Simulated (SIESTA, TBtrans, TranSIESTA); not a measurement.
# Green-function transport: 2 layers of MgO(001) between V(100) leads, part 2 of 5

How does 2 layers of MgO(001) between V(100) leads carry current as the voltage rises? The current runs along the third cell vector; the first and last atoms are layers of the leads.

SIESTA 5.4.2, TranSIESTA 5.4.2 and TBtrans 5.4.2; PBEsol, numerical atomic orbitals (SZP), PseudoDojo norm-conserving files converted to PSML; Green functions with half-infinite leads (the session's first sound run).

So far. Step 2 (Bulk run of the lead): SIESTA lists orbital radii in bohr. The longest on the lead's atoms, 7.31 bohr, is 3.87 Å, so two such orbitals overlap up to 7.74 Å; the nearest atoms of layers two apart are 10.68 Å apart. The projectors of the pseudopotentials let the Hamiltonian reach a little farther than the overlap.

**3. Self-consistent junction, 0 V, case first run**

This step: PBEsol, numerical atomic orbitals (SZP), PseudoDojo norm-conserving files converted to PSML; open system by non-equilibrium Green functions (TranSIESTA 5.4.2).

Now the junction itself. A periodic cycle gives a start, then the density is found from Green functions with open boundaries, summed on a complex contour that starts below the deepest valence shell.

File DEV.fdf:

```
SystemLabel DEV
NumberOfAtoms 20
NumberOfSpecies 3
%block ChemicalSpeciesLabel
  1 23 V
  2 8 O
  3 12 Mg
%endblock ChemicalSpeciesLabel
LatticeConstant 1.0 Ang
%block LatticeVectors
  2.990000 0.000000 0.000000
  0.000000 2.990000 0.000000
  0.000000 0.000000 28.845000
%endblock LatticeVectors
AtomicCoordinatesFormat Ang
%block AtomicCoordinatesAndAtomicSpecies
  0.000000 0.000000 0.747500 1
  1.495000 1.495000 2.242500 1
  0.000000 0.000000 3.737500 1
  1.495000 1.495000 5.232500 1
  0.000000 0.000000 6.727500 1
  1.495000 1.495000 8.222500 1
  0.000000 0.000000 9.717500 1
  1.495000 1.495000 11.212500 1
  1.495000 1.495000 13.362500 2
  0.000000 0.000000 13.362500 3
  0.000000 0.000000 15.482500 2
  1.495000 1.495000 15.482500 3
  0.000000 0.000000 17.632500 1
  1.495000 1.495000 19.127500 1
  0.000000 0.000000 20.622500 1
  1.495000 1.495000 22.117500 1
  0.000000 0.000000 23.612500 1
  1.495000 1.495000 25.107500 1
  0.000000 0.000000 26.602500 1
  1.495000 1.495000 28.097500 1
%endblock AtomicCoordinatesAndAtomicSpecies
XC.Functional GGA
XC.Authors PBEsol
PAO.BasisSize SZP
PAO.EnergyShift 0.01 Ry
PAO.SplitNorm 0.15
Mesh.Cutoff 300 Ry
ElectronicTemperature 300 K
Spin non-polarized
MaxSCFIterations 200
SCF.MustConverge true
SCF.DM.Tolerance 0.002
SCF.H.Tolerance 0.03 eV
TS.SCF.DM.Tolerance 0.0001
TS.SCF.H.Tolerance 2.205e-04 Ry
SCF.Mixer.Method Pulay
SCF.Mixer.Weight 0.05
SCF.Mixer.History 10
WriteMullikenPop 1
%block kgrid.MonkhorstPack
  10 0 0 0.0
  0 10 0 0.0
  0 0 2 0.0
%endblock kgrid.MonkhorstPack
%block TS.Elecs
  Left
  Right
%endblock TS.Elecs
%block TS.Elec.Left
  HS ELEC.TSHS
  DM-init bulk
  chemical-potential Left
  semi-inf-direction -A3
  electrode-position 1
  bulk true
  Eta 0.0001 eV
  Out-of-core true
  tbt.Out-of-core false
%endblock TS.Elec.Left
%block TS.Elec.Right
  HS ELEC.TSHS
  DM-init bulk
  chemical-potential Right
  semi-inf-direction +A3
  electrode-position end -1
  bulk true
  Eta 0.0001 eV
  Out-of-core true
  tbt.Out-of-core false
%endblock TS.Elec.Right
%block TS.ChemPots
  Left
  Right
%endblock TS.ChemPots
%block TS.ChemPot.Left
  mu V/2
  contour.eq
    begin
      C-Left
      T-Left
    end
%endblock TS.ChemPot.Left
%block TS.Contour.C-Left
  part circle
  from -100.0 eV + V/2 to -10 kT + V/2
  points 40
  method g-legendre
%endblock TS.Contour.C-Left
%block TS.Contour.T-Left
  part tail
  from prev to inf
  points 10
  method g-fermi
%endblock TS.Contour.T-Left
%block TS.ChemPot.Right
  mu -V/2
  contour.eq
    begin
      C-Right
      T-Right
    end
%endblock TS.ChemPot.Right
%block TS.Contour.C-Right
  part circle
  from -100.0 eV - V/2 to -10 kT - V/2
  points 40
  method g-legendre
%endblock TS.Contour.C-Right
%block TS.Contour.T-Right
  part tail
  from prev to inf
  points 10
  method g-fermi
%endblock TS.Contour.T-Right
TS.Elecs.Neglect.Principal true
TS.Contours.Eq.Pole 2.5 eV
%block TS.Contours.nEq
  neq
%endblock TS.Contours.nEq
%block TS.Contour.nEq.neq
  part line
  from -|V|/2 - 5 kT to |V|/2 + 5 kT
  delta 0.02 eV
  method mid-rule
%endblock TS.Contour.nEq.neq
Diag.ParallelOverK true
SaveElectrostaticPotential true
DM.UseSaveDM true
SolutionMethod transiesta
TS.Voltage 0 eV
TS.SCF.dQ.Converge false
TS.Contours.nEq.Eta 0.005 eV
```

Started as:

```bash
$ OMP_NUM_THREADS=1 mpirun -n 4 siesta DEV.fdf > main.scf0.out
```

What it wrote:

```text
[set-up: chosen lines alone; mixer, timer, moment and ruler lines and repeats of a warning are left out throughout]
                           *  WELCOME TO SIESTA  *
reinit: Reading from file DEV.fdf
reinit: System Label: DEV
Semicore shell(s) with  8 electrons included in the valence for V
Semicore shell(s) with  8 electrons included in the valence for Mg
# WARNING: This information might be incomplete!
siesta: System type = bulk
initatomlists: Number of atoms, orbitals, and projectors:     20   242   330
redata: Spin configuration                          = none
redata: Mesh Cutoff                                 =   300.0000 Ry
redata: Max. number of SCF Iter                     =      200
Total number of electrons:   240.000000
siesta: k-grid: Number of k-points = 116
Electrode: Left has very few k-points in the semi-infinite direction, at least 20 is recommended.
ts: Voltage                                         =    0.0000 Volts
ts: Electronic temperature                          =  300.000000 K
ts: Solution method                                 =    BTD
ts:           >> Electrodes <<
ts: >> Left
ts:   Semi-infinite direction for electrode         = negative wrt. E3
ts:   Chemical shift                                =    0.000000 eV
ts:   Electronic temperature                        =  300.000000 K
ts:   Bulk H, S in electrode region                 =    T
ts: >> Right
ts:   Semi-infinite direction for electrode         = positive wrt. E3
ts:   Chemical shift                                =    0.000000 eV
ts:   Electronic temperature                        =  300.000000 K
ts:   Bulk H, S in electrode region                 =    T
ts:            >> Residual contour <<
ts:    Number of poles                              =   16
ts:          >> Equilibrium contour <<
 Left principal cell is perfect!
 Right principal cell is perfect!
Attempting to read DM, EDM from TSDE file... Failed...
Attempting to read DM from file... Failed...
transiesta: Initialization run using siesta
InitMesh: MESH = 32 x 32 x 320 = 327680
InitMesh: Mesh cutoff (required, used) =   300.000   316.563 Ry
[...]
iscf     Eharris(eV)        E_KS(eV)     FreeEng(eV)     dDmax    Ef(eV) dHmax(eV)
   scf:    1   -35511.111079   -36024.311288   -36024.349167  1.727511 -4.967764181.024098
   scf:    2    21705.556240   -17951.696922   -17951.734214  1.624501 -8.210134**********
   scf:    3   -35867.875906   -36158.506414   -36158.555392  1.441494 -4.962444 59.893845
   scf:    4   -36052.787962   -36145.215332   -36145.254801  0.188896 -5.238837105.229644
   scf:    5   -36211.250793   -36196.994546   -36197.031706  0.104782 -5.430559 21.506711
   scf:    6   -36198.649827   -36199.245074   -36199.292757  0.055634 -5.609538  8.653983
   scf:    7   -36147.907723   -36186.940868   -36186.988192  0.101157 -6.185068 58.154945
   scf:    8   -35450.275666   -35994.265718   -35994.339833  0.536231 -6.509702186.603519
   scf:    9   -32817.366459   -35352.487955   -35352.539997  0.860316 -6.138511399.862627
   scf:   10   -35425.996097   -35389.677658   -35389.730430  0.014528 -6.157722390.096519
   scf:   11   -32190.055723   -35399.411517   -35399.477697  0.989008 -6.750363395.780917
   scf:   12   -34891.872623   -36021.246167   -36021.300564  0.817903 -6.431721190.881739
   scf:   13   -36165.899899   -36102.004600   -36102.059096  0.045860 -6.498625134.157259
   scf:   14   -36056.549568   -36079.866918   -36079.921848  0.017384 -6.481156149.477560
   scf:   15   -36152.122784   -36118.705096   -36118.759885  0.058225 -6.472259128.941282
   scf:   16   -36019.749657   -36072.577937   -36072.632955  0.083382 -6.446186154.059632
   scf:   17   -36232.212391   -36165.824730   -36165.879184  0.126187 -6.524888 85.562834
   scf:   18   -36214.876444   -36194.747825   -36194.802542  0.069074 -6.553694 46.018454
   scf:   19   -35794.573805   -36092.529618   -36092.610850  0.398010 -6.713369142.133605
   scf:   20   -36202.867036   -36206.120332   -36206.179157  0.297441 -6.644536  2.041646
   scf:   21   -36182.335433   -36197.908027   -36197.964231  0.071938 -6.604850 38.787780
   scf:   22   -36208.276252   -36204.114733   -36204.172013  0.035891 -6.625141 19.800242
   scf:   23   -36082.886856   -36170.762470   -36170.834174  0.201662 -6.704928 79.388249
   scf:   24   -36212.781245   -36195.272729   -36195.340155  0.071417 -6.687344 43.823891
[... further lines left out ...]
ts-q:    83.406    77.341     0.762    77.341     0.761  0.269E+00
ts-scf:   11   -46348.083522   -46348.205837   -46348.205837  0.000431 -6.646342  6.762916
ts-q:    83.357    77.341     0.733    77.341     0.733  0.164E+00
ts-scf:   12   -46345.101822   -46346.615288   -46346.615288  0.006761 -6.646342  4.068309
ts-q:    83.326    77.341     0.694    77.341     0.695  0.551E-01
ts-scf:   13   -46341.857637   -46344.273132   -46344.273132  0.005765 -6.646342  1.623498
ts-q:    83.311    77.341     0.693    77.341     0.693  0.375E-01
ts-scf:   14   -46343.945861   -46344.114144   -46344.114144  0.001340 -6.646342  1.082577
ts-q:    83.294    77.341     0.679    77.341     0.679 -0.708E-02
ts-scf:   15   -46342.750526   -46343.460068   -46343.460068  0.002556 -6.646342  0.138234
ts-q:    83.295    77.341     0.685    77.341     0.685  0.551E-02
ts-scf:   16   -46344.046881   -46343.748503   -46343.748503  0.000646 -6.646342  0.198149
ts-q:    83.293    77.341     0.683    77.341     0.683 -0.224E-03
ts-scf:   17   -46343.530986   -46343.642499   -46343.642499  0.000281 -6.646342  0.058048
ts-q:    83.293    77.341     0.683    77.341     0.683 -0.844E-03
ts-scf:   18   -46343.628575   -46343.635833   -46343.635833  0.000507 -6.646342  0.035245
ts-q:    83.293    77.341     0.682    77.341     0.683 -0.169E-02
ts-scf:   19   -46343.592374   -46343.614508   -46343.614508  0.000043 -6.646342  0.014268
ts-q:    83.293    77.341     0.683    77.341     0.683 -0.135E-02
ts-scf:   20   -46343.635611   -46343.624901   -46343.624901  0.000058 -6.646342  0.022128
ts-q:    83.292    77.341     0.682    77.341     0.682 -0.220E-02
ts-scf:   21   -46343.581284   -46343.603504   -46343.603504  0.000024 -6.646342  0.004016
ts-q:    83.293    77.341     0.682    77.341     0.682 -0.216E-02
ts-scf:   22   -46343.598307   -46343.600884   -46343.600884  0.000070 -6.646342  0.002719
SCF Convergence by DM+H criterion
max |DM_out - DM_in|         :     0.0000699742
max |H_out - H_in|      (eV) :     0.0027190516
     Q(TS) - Q(dev)          :    -0.0021584448
SCF cycle converged after 22 iterations
[...]
siesta: E_KS(eV) =           -36206.0117
[...]
Max    1.127320    constrained
[...]
Max    1.127320    constrained
[...]
transiesta: Charge distribution, target =    240.00000
Total charge                  [Q]  :    239.99784
Device                        [D]  :     83.29276
Left                          [E1] :    77.34056
Left                 / device [C1] :     0.68224
Right                         [E2] :    77.34056
Right                / device [C2] :     0.68228
Other                         [O]  :      0.65944
Excess charge                [dQ]  : -2.15844E-03
[...]
siesta: Final energy (eV):
siesta:  Band Struct. =   -8326.978847
siesta:       Kinetic =   15853.298059
siesta:       Hartree =    8948.294040
siesta:         Edftu =       0.000000
siesta:       Eso     =       0.000000
siesta:    Ext. field =       0.000000
siesta:         Exch. =   -5223.655836
siesta:         Corr. =    -379.331003
siesta:     Bulk bias =       0.000000
siesta:   Exch.-corr. =   -5602.986839
siesta:  Ion-electron =  -36237.310360
siesta:       Ion-ion =  -19167.306627
siesta:       Ekinion =       0.000000
siesta: D3 dispersion =       0.000000
siesta:         Total =  -36206.011727
ts:         E-dN  =       0.000000
ts:     Band Stru =   -2996.964477
ts:       Kinetic =    5819.936914
ts:      Ion-elec =  -36341.538372
ts:         Total =  -46343.600884
siesta:         Fermi =      -6.646342
siesta: Atomic forces (eV/Ang):
siesta:      1   -0.000000    0.000000    0.013589
siesta:      2    0.000000    0.000000   -0.010601
siesta:      3    0.000000   -0.000000   -0.004180
siesta:      4    0.000000   -0.000000   -0.011851
siesta:      5   -0.000000    0.000000   -0.230067
siesta:      6    0.000000   -0.000000    0.605255
siesta:      7    0.000000   -0.000000    1.070510
siesta:      8   -0.000000   -0.000000   -1.127311
siesta:      9   -0.000000   -0.000000    0.218700
siesta:     10    0.000000    0.000000   -0.963485
siesta:     11   -0.000000   -0.000000   -0.219002
siesta:     12    0.000000    0.000000    0.963884
siesta:     13   -0.000000   -0.000000    1.127320
siesta:     14    0.000000   -0.000000   -1.069855
siesta:     15    0.000000   -0.000000   -0.605474
siesta:     16   -0.000000    0.000000    0.229852
siesta:     17    0.000000   -0.000000    0.011799
siesta:     18    0.000000   -0.000000    0.004087
siesta:     19   -0.000000    0.000000    0.010509
siesta:     20   -0.000000    0.000000   -0.013680
siesta: ----------------------------------------
siesta:    Tot   -0.000000    0.000000    0.000000
[...]
WARNING: BASIS_ENTHALPY and BASIS_HARRIS_ENTHALPY files are deprecated. They will be removed in future releases.
[...]
Mulliken Atomic Populations:
Atom #   charge [q] valence [e]  Species
     1    -0.000000   13.000000  V
     2    -0.000000   13.000000  V
     3     0.000002   12.999998  V
     4    -0.000024   13.000024  V
     5     0.001265   12.998735  V
     6    -0.012645   13.012645  V
     7     0.014076   12.985924  V
     8     0.119390   12.880610  V
     9    -0.568018    6.568018  O
    10     0.447044    9.552956  Mg
    11    -0.568020    6.568020  O
    12     0.447045    9.552955  Mg
    13     0.119392   12.880608  V
    14     0.014068   12.985932  V
    15    -0.012657   13.012657  V
    16     0.001261   12.998739  V
    17    -0.000023   13.000023  V
    18     0.000002   12.999998  V
    19     0.000000   13.000000  V
    20     0.000000   13.000000  V
--------------------
 Total     0.002158
[...]
Job completed
Job completed
```

Run time: 3.6 min. Hardware: 4 MPI ranks of Arm Neoverse V1, shared host; peak memory 0.93 GiB.

This step gave:

```
orbitals                         : 242
excess charge of the open region : -0.00216 e
```

The potential energy less E_F, planar mean oscillates, so the rows of the table below give means over windows of 1.53 Å about each position, cut where the curve ends. Its first 14 maxima inside the range that stand out by 2 % of the span (Å: eV): 1.5: -6.26, 3.0: -6.22, 4.5: -6.23, 5.9: -6.26, 7.5: -6.23, 9.0: -6.30, 10.5: -6.31, 12.3: -2.24, 14.4: -3.02, 16.6: -2.19, 18.4: -6.31, 19.8: -6.30, 21.4: -6.23, 22.9: -6.26. Its first 14 minima: 0.8: -20.4, 2.3: -20.8, 3.7: -20.6, 5.2: -20.8, 6.8: -20.7, 8.2: -20.8, 9.7: -20.7, 11.2: -21.0, 13.3: -20.5, 15.5: -20.5, 17.7: -21.0, 19.1: -20.7, 20.6: -20.8, 22.1: -20.7.

Electrostatic, planar mean. The potential energy less E_F, planar mean by z; means over each step:

```tsv
z (Å)	potential energy less E_F, planar mean (eV)
0.77	-12.7
2.29	-12.7
3.82	-12.7
5.35	-12.7
6.88	-12.7
8.41	-12.8
9.95	-12.8
11.47	-11.8
13.00	-10.9
14.53	-6.75
16.06	-9.23
17.59	-12.5
19.12	-12.7
20.65	-12.7
22.18	-12.7
23.71	-12.7
25.24	-12.7
26.77	-12.7
28.30	-14.2
```

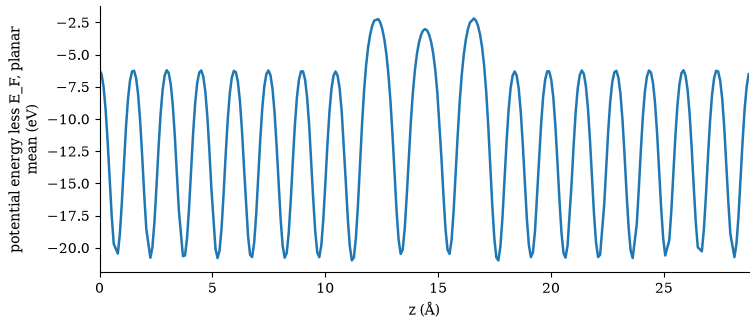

Potential energy less E_F, planar mean, plotted against z.

The open region is not held to a fixed charge; it ends 0.0022 electron under neutrality, which is small.

**4. Transmission at zero bias, case first run**

This step: PBEsol, numerical atomic orbitals (SZP), PseudoDojo norm-conserving files converted to PSML; open system by non-equilibrium Green functions (TBtrans 5.4.2).

With the Hamiltonian fixed, the transmission follows on an energy grid along the real axis; no further self-consistency is needed.

File TBT.fdf:

```
TS.Voltage 0 eV
%block TBT.k
  18 0 0 0.0
  0 18 0 0.0
  0 0 1 0.0
%endblock TBT.k
%block TBT.Contour.line
  from -1.02 eV to 1.02 eV
  delta 0.04 eV
  method mid-rule
%endblock TBT.Contour.line
TBT.T.Bulk true
TBT.DOS.Gf true
TBT.T.Eig 0
TBT.Elecs.Eta 0.0001 eV
%include DEV.fdf
```

Started as:

```bash
$ OMP_NUM_THREADS=1 mpirun -n 4 tbtrans TBT.fdf > main.tbt0.out
```

What it wrote:

```text
[set-up: chosen lines alone; mixer, timer, moment and ruler lines and repeats of a warning are left out throughout]
                           *  WELCOME TO TBtrans  *
reinit: Reading from file TBT.fdf
reinit: System Label: DEV
tbt: Number of transport k-points = 164
tbt: Electronic temperature (reference)             =  300.0000 K
tbt: No applied bias
tbt:           >> Electrodes <<
tbt: >> Left
tbt:   Chemical shift                               =    0.000000 eV
tbt:   Electronic temperature                       =  300.000000 K
tbt:   Electrode self-energy imaginary Eta          =  0.1000E-03 eV
tbt: >> Right
tbt:   Chemical shift                               =    0.000000 eV
tbt:   Electronic temperature                       =  300.000000 K
tbt:   Electrode self-energy imaginary Eta          =  0.1000E-03 eV
ts:              >> TBtrans contour <<
 Left principal cell is perfect!
 Right principal cell is perfect!
Region (8): [A]-device
  [ 7 -- 14 ]
  [ 1 -- 6 ]
  [ 15 -- 20 ]
  [ 10 -- 14 ]
Region (2): [TRI] device region
tbt: [memory] sum of electrode and sparse: 6.058 MB
tbt: Estimated file size of DEV.TBT.nc: 7.826 MB
[...]
Currents (ensure entire Fermi function window):
Left -> Right, V [V] / I [A]:  0.00000     V /  0.00000     A
Left -> Right, V [V] / P [W]:  0.00000     V /  0.00000     W
```

It took 1.8 min on 4 MPI ranks; peak memory 0.19 GiB.

Numbers from this step:

* transmission at the Fermi level: 0.05635
* open channels of the lead: 2.562
* conductance: 0.05805 G₀
* conductance per area: 5.03e13 S/m²

One spin. Table of transmission by energy, zero at the Fermi level:

```tsv
energy (eV)	transmission
-1.000	0.0134
-0.880	0.0178
-0.760	0.0390
-0.640	0.0376
-0.520	0.0528
-0.480	0.0540
-0.400	0.0718
-0.280	0.0776
-0.160	0.0506
-0.040	0.0617
0.000	0.0563
0.040	0.0527
0.120	0.110
0.160	0.0941
0.280	0.0640
0.400	0.0550
0.520	0.0119
0.640	0.0116
0.760	0.0132
0.880	0.0276
1.000	0.0152
```

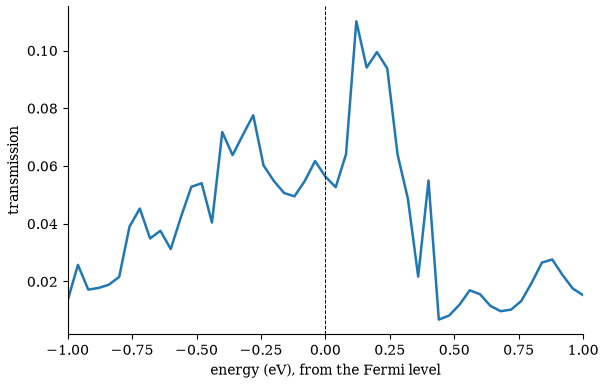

Transmission against energy.

At the mean Fermi level; k in fractions of b1, b2. Transmission by k, the first 40 of 164 rows:

```tsv
k1	k2	weight	t
-0.4444	0	0.006173	0.03207
-0.3889	0	0.006173	0.03506
-0.3333	0	0.006173	0.3353
-0.2778	0	0.006173	0.997
-0.2222	0	0.006173	0.03065
-0.1667	0	0.006173	0.003324
-0.1111	0	0.006173	0.001242
-0.05556	0	0.006173	6.11e-5
0	0	0.003086	2.20e-7
0.5	0	0.003086	0.0563
-0.4444	0.05556	0.006173	0.06725
-0.3889	0.05556	0.006173	0.06638
-0.3333	0.05556	0.006173	0.1916
-0.2778	0.05556	0.006173	0.4114
-0.2222	0.05556	0.006173	0.08892
-0.1667	0.05556	0.006173	0.004673
-0.1111	0.05556	0.006173	0.01602
-0.05556	0.05556	0.006173	2.80e-5
0	0.05556	0.006173	6.11e-5
0.05556	0.05556	0.006173	2.80e-5
0.1111	0.05556	0.006173	0.01602
0.1667	0.05556	0.006173	0.004673
0.2222	0.05556	0.006173	0.08892
0.2778	0.05556	0.006173	0.4114
0.3333	0.05556	0.006173	0.1916
0.3889	0.05556	0.006173	0.06638
0.4444	0.05556	0.006173	0.06725
0.5	0.05556	0.006173	0.0864
-0.4444	0.1111	0.006173	0.1007
-0.3889	0.1111	0.006173	0.07745
-0.3333	0.1111	0.006173	0.07932
-0.2778	0.1111	0.006173	0.04785
-0.2222	0.1111	0.006173	0.01632
-0.1667	0.1111	0.006173	0.001894
-0.1111	0.1111	0.006173	0.03637
-0.05556	0.1111	0.006173	0.01602
0	0.1111	0.006173	0.001242
0.05556	0.1111	0.006173	0.01602
0.1111	0.1111	0.006173	0.03637
0.1667	0.1111	0.006173	0.001894
```

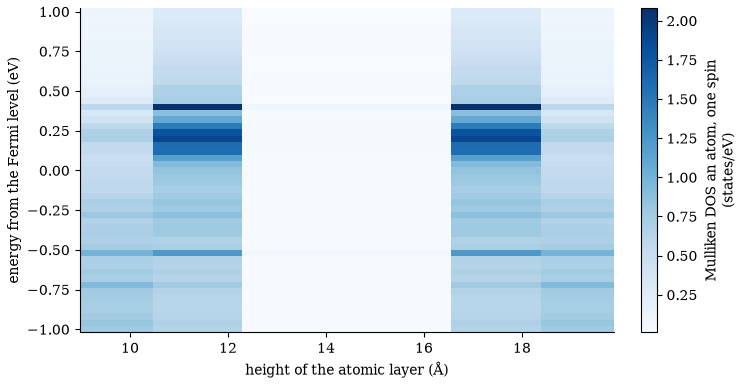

Mulliken DOS an atom, one spin over height of the atomic layer and energy from the Fermi level.

One spin. Open channels of the lead against energy, zero at the Fermi level:

```tsv
energy (eV)	open channels of the lead
-1.000	2.03
-0.920	2.20
-0.800	2.10
-0.720	2.37
-0.600	2.13
-0.520	2.19
-0.400	2.33
-0.320	2.55
-0.200	2.65
-0.120	2.62
0.000	2.56
0.120	2.23
0.200	1.99
0.320	1.66
0.400	1.36
0.480	1.14
0.600	1.04
0.720	0.981
0.800	0.882
0.880	0.882
1.000	0.968
```

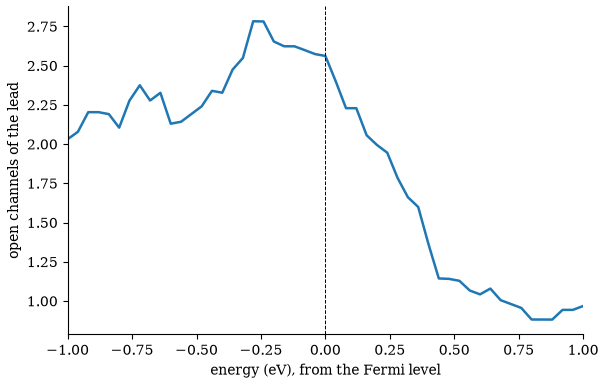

Open channels of the lead against energy.

The density of states, device has structure finer than the step of the table below, so its rows give means over 0.1 eV, whole bins alone (the curve runs from -1 to 1 eV). Peaks (eV: height): -0.72: 3.48, -0.52: 4.76, -0.28: 3.48, 0.20: 5.37, 0.40: 6.15.

One spin; device region. Density of states, device against energy, zero at the Fermi level; means over each step:

```tsv
energy (eV)	density of states, device (states/eV)
-0.9	2.85
-0.8	2.87
-0.7	3.07
-0.6	2.90
-0.5	3.55
-0.4	2.99
-0.3	3.17
-0.2	3.06
-0.1	2.79
0.0	2.90
0.1	3.87
0.2	4.98
0.3	3.73
0.4	3.85
0.5	1.81
0.6	1.49
0.7	1.28
0.8	1.12
0.9	0.963
```

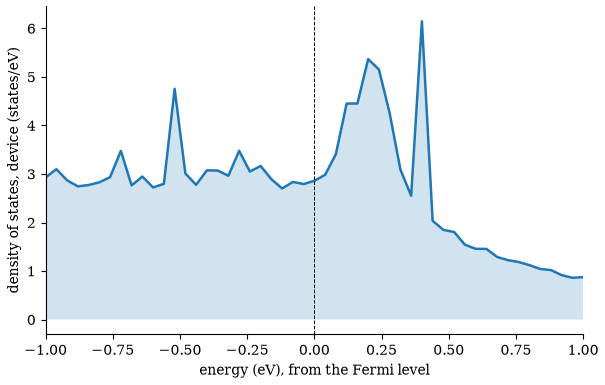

Density of states, device, plotted against energy.

The conductance is 0.0581 G0. By hand: With G0 = 2e²/h = 77.48 µS, G = 0.0581 × 77.48 µS = 4.50 µS, a resistance of 222 kΩ a cell. Per area that is a resistance of 0.0199 Ω µm².

(Part 2 of 5 ends here.)

[Logs are printed without paths, hosts, clocks, repeated set-up lines and the standing remarks that a program may print on its own settings, such as how far it seeks lower states.]

[Hosts, paths, dates, database ids (printed as entryN), source tags and the programs' standing remarks are cut or masked in the printed files.]

[The hand estimate by Mott's formula is printed only where it lies within 25 % of the full integral.]
